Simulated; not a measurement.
**CH$_{3}$GeLiSn: density, localisation and related maps**

Input

```
crystal:
  periodic: [false, false, false]
  atoms:
    - {symbol: C, position_ang: [-1.970974, -0.996156, -0.506796]}
    - {symbol: Ge, position_ang: [-2.535151, -0.156502, 1.214355]}
    - {symbol: Li, position_ang: [-4.487894, -1.181328, 2.313657]}
    - {symbol: Sn, position_ang: [-3.883095, -2.131933, -0.202972]}
    - {symbol: H, position_ang: [-4.250744, -0.141017, 0.638359]}
    - {symbol: H, position_ang: [-1.074791, -1.632619, -0.374678]}
    - {symbol: H, position_ang: [-1.910429, -0.381422, -1.422336]}
basis:
  gaussian:
    orbitals: def2-TZVPD
total_charge: 0
hamiltonian:
  xc: {name: PBE0}
output: {forces: true, orbitals: {seedname: orbitals}}
```

Command:

```sh
dft run input.yaml --threads 2 --pin off --max-ram 4350MiB --events-out events.jsonl --progress --plain --runs-dir runs
```

Geometry: PBE-D3(BJ)/def2-SVP; core potentials replace the inner electrons of Sn.

All numbers below come from isolated molecule in a Gaussian basis; Kohn-Sham density functional theory, functional PBE0.

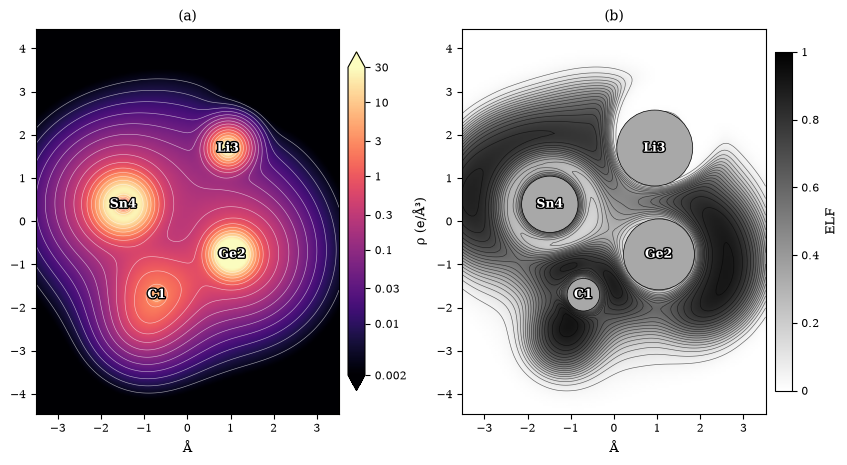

Figure 1. (a) electron density; (b) ELF on the plane of atoms Li3, Ge2 and Sn4. Grey discs cover the atomic cores in the ELF map.

Describe what can be read from this map.

Atoms in the plane: C, Ge, Li and Sn.
C–Ge (2.00 Å): the density is about 0.77 e/Å³ at the midpoint; the ELF peaks at about 0.90 in the valence shell of C, 0.7 Å from its nucleus, and is about 0.65 at the midpoint.
C–Sn (2.24 Å): ρ at the midpoint is about 0.57 e/Å³; the ELF peaks at about 0.85 in the valence shell of C, 0.8 Å from its nucleus, and drops to about 0.20 between the two atoms.
Li–Ge (2.46 Å): ρ is about 0.27 e/Å³ halfway; the ELF reaches about 0.60 near the midpoint.
Sn–Ge (2.78 Å): the density is about 0.29 e/Å³ at the midpoint; the ELF is about 0.30 at the midpoint.

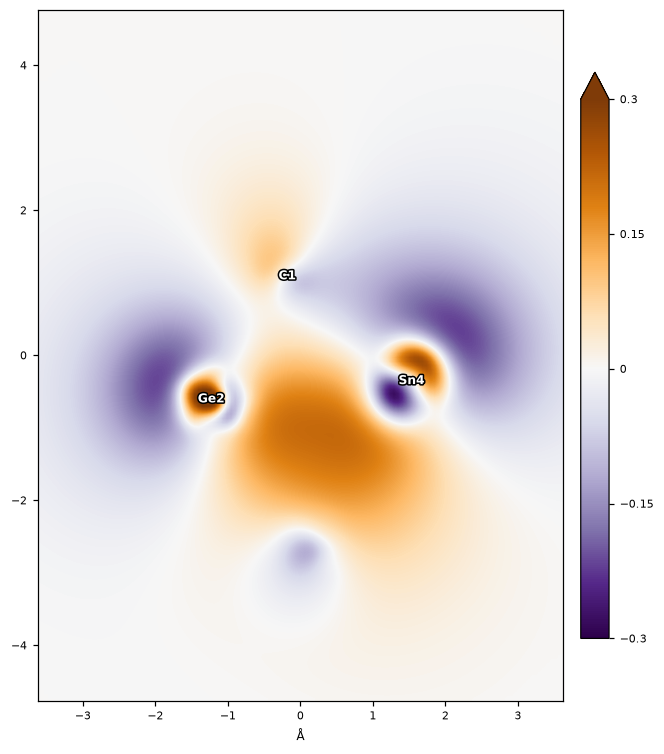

Figure 2. The HOMO on the plane of atoms Ge2, C1 and Sn4 (values in Å⁻³ᐟ²; the overall sign is arbitrary).

What is the character of this orbital?

By Hirshfeld shares it lies mainly on Sn4 (about 45 %), Ge2 (about 35 %) and Li3 (about 10 %). Its energy is −4.78 eV.

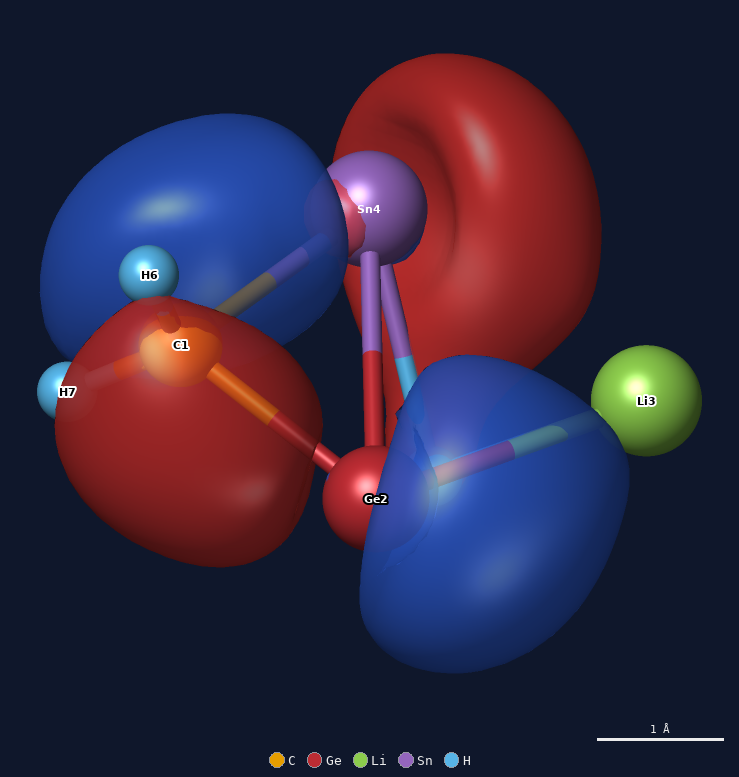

Figure 3. The HOMO−1 at ±0.1 Å⁻³ᐟ² (red and blue are the two phases), seen at a tilt.

Where does this orbital lie, and at what energy?

It lies mainly on C1 (about 35 %), Sn4 (about 25 %) and Ge2 (about 25 %). Its energy is −5.97 eV.

Time and hardware: the run behind this (7 atoms in its input) took 8.4 s of wall time on 2 threads of Arm Neoverse V1. The host was shared with other jobs. The program was a development build.
